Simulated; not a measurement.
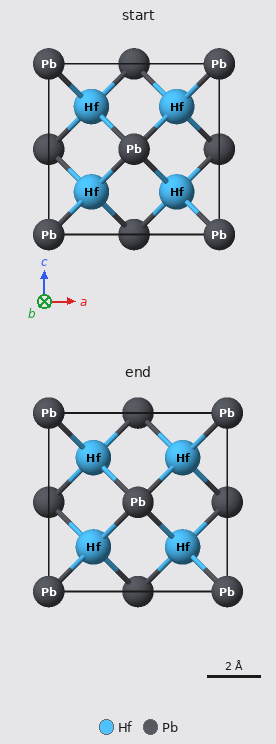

The structure of a crystal of Hf2Pb (built on the fluorite_225 type) (coarse preliminary run) before (top) and after (bottom) a relaxation, at one scale.

A ball-and-stick model of the conventional cell (4 times the calculation's cell), seen along the b axis. Lengths and directions refer to the drawn axes.

Case: anti-fluorite type (Fm-3m, No. 225).

Level of theory: DFT PBE, scalar-relativistic, plane waves, PAW. Settings: plane-wave cutoff 420 eV; k-point mesh 4 × 4 × 4; occupations gaussian; smearing width 0.1 eV; no spin polarisation; cell and atoms relaxed; force threshold 0.04 eV/Å; at most 70 steps.

> Summarise the run.

Over 2 accepted moves (3 points after the start) the energy falls by 146 meV per atom. All forces vanish by symmetry, so only the cell relaxes. The pressure goes from 16.18 to −0.19 GPa. At 1 point the geometry stayed and the basis and grid were re-selected for the new cell (energy shift of 0.5 meV per atom at most each time). The atoms keep their places relative to the cell (all moves are under 0.005 Å). The volume changes by +14.5 %, with a = b = c 6.495 → 6.794 Å (+4.6 %). Among the contacts that change: Hf–Hf 3.248 → 3.397 Å, Hf–Pb 2.812 → 2.942 Å. The space group stays Fm-3m (No. 225).

Run time: the PBE cell relaxation behind this (3 atoms in its input) took 6.9 s (wall time) on one thread of Arm Neoverse V2, with a peak memory of 0.35 GiB. Command: `dft run input.yaml --threads 1 --pin off --max-ram 2560MiB --backend cpu --events-out ev --progress --plain --runs-dir out`. The host was shared, so the time is rough. The program was a development build.
